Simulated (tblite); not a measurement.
Frequency calculation of BH₂O₃

The run: frequency calculation of BH₂O₃, multiplicity 2, SMILES [O]B(O)O. Method and program: GFN2-xTB harmonic vibrations, gas phase (tblite 0.8.0).

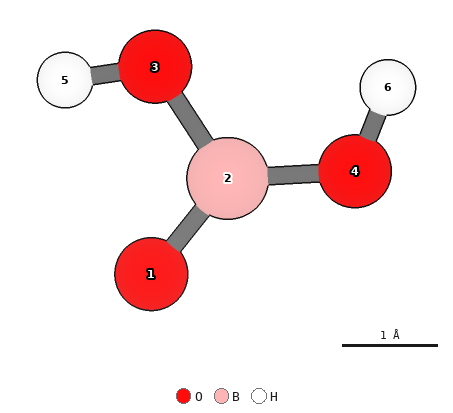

The structure (ball-and-stick view, seen on its broad side; atoms are numbered from 1 in the order of the input).

Results in brief

- outcome: converged
- total energy: −393.5182 eV
- zero-point energy: 20.8440 kcal/mol
- hardware: 1 CPU thread, shared host
- peak memory: 0.43 GiB

Input file
```
{"job": {"kind": "ir", "xc": "GFN2-xTB", "basis": "xTB"}, "charge": 0, "multiplicity": 2}
O     -1.158621    -0.627639     0.039685
B      0.088393    -0.276014    -0.069365
O      0.186862     1.114057     0.129173
O      1.199771    -0.985266    -0.321719
H     -0.652349     1.545137     0.304424
H      2.006668    -0.471384    -0.349725
```

The first line tells a small driver script what to run in tblite; the rest is the geometry in Å.

Launched with:
```bash
OMP_NUM_THREADS=1 python <driver script> task.json out
```

What the program printed
```
mode    cm-1     km/mol
  1     300.3     14.08
  2     385.1      2.66
  3     451.9     66.32
  4     482.8     52.33
  5     545.5    383.45
  6     828.3      7.07
  7     930.2     64.05
  8     949.2    250.67
  9    1049.4    250.22
 10    1430.2    204.62
 11    3596.6     59.57
 12    3631.6     47.47
ZPE 87.213  H(298)-E 101.426  G(298)-E 16.078 kJ/mol  S 286.26 J/(mol K)
```

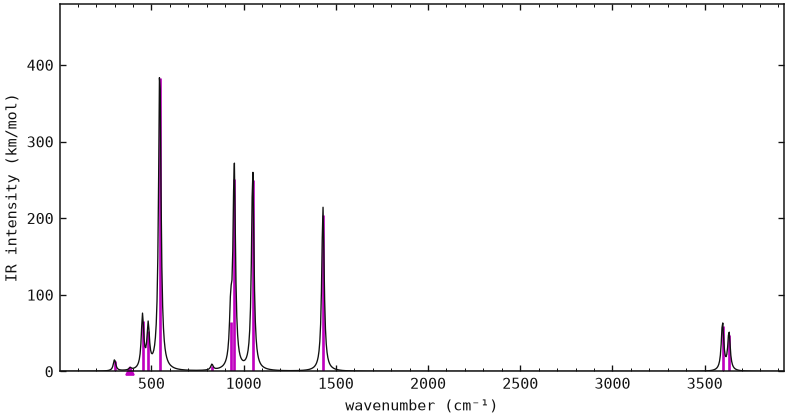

Harmonic infrared spectrum, unscaled: sticks (degenerate modes added up, dark ones marked on the axis) with a Lorentzian envelope of 16 cm⁻¹ full width, scaled to the tallest stick. 12 modes from 300 to 3632 cm⁻¹, none imaginary. The strongest line is at 546 cm⁻¹ (383 km/mol). All modes, in cm⁻¹ (km/mol): 300 (14.1), 385 (2.7), 452 (66), 483 (52), 546 (383), 828 (7.1), 930 (64), 949 (251), 1049 (250), 1430 (205), 3597 (60), 3632 (47).

Time and hardware: the GFN2-xTB harmonic vibrations run behind this (6 atoms in its input) took 0.23 s on one thread of Arm Neoverse N1. The machine was shared with other jobs.
